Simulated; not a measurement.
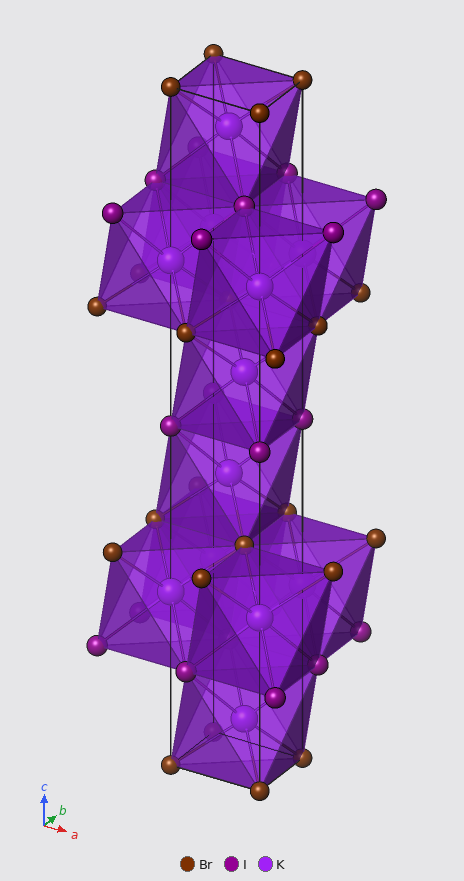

The figure gives a polyhedral picture of the atoms, viewed slightly off an axis. Atoms at the boundary of the conventional unit cell (the box) are drawn once for each face, edge or corner they touch. Some neighbours outside the box are added.

K₂IBr, space group R-3m (No. 166), a = 4.695 Å, b = 4.695 Å, c = 24.524 Å, α = 90.00°, β = 90.00°, γ = 120.00°. Origin of the cell: a structure type filled with these elements by a generator (whether the compound takes this form wasn't checked). The cell was then strained or its atoms displaced on purpose. It was the input of a calculation with the program.

This one geometry was computed with an electronic-structure code (DFT, plane waves, PAW) at three levels of theory: r2SCAN, HSE06 and PBE. It was relaxed with r2SCAN and then strained.

How does the band gap change with the level of theory?

Answer. PBE: a gap of 3.75 eV, direct; r2SCAN: a gap of 4.35 eV, direct; HSE06: a gap of 4.76 eV, direct.

Collect the results in a table.

Answer.
| level | cutoff (eV) | k-mesh of the run's cell | gap (eV) | pressure (GPa) |
| --- | --- | --- | --- | --- |
| r2SCAN | 500 | 6×6×6 | 4.35 | 0.4 |
| HSE06 | 420 | 4×4×4 | 4.76 | 0.7 |
| PBE | 420 | 6×6×6 | 3.75 | 1.0 |

Gaps are taken on the k-mesh, the band path or extra points of each run.

Wall time of the runs with 4 atoms in the input: PBE single point, 5.5 s; r2SCAN single point, 11 s; HSE06 single point, 3.9 min. They ran on 4 threads (processor not recorded). Launch command: `dft run input.yaml --threads 4 --pin off --max-ram 3686MiB --backend cpu --events-out ev --progress --plain --runs-dir out`. This isn't a like-for-like benchmark. The program was a development build.
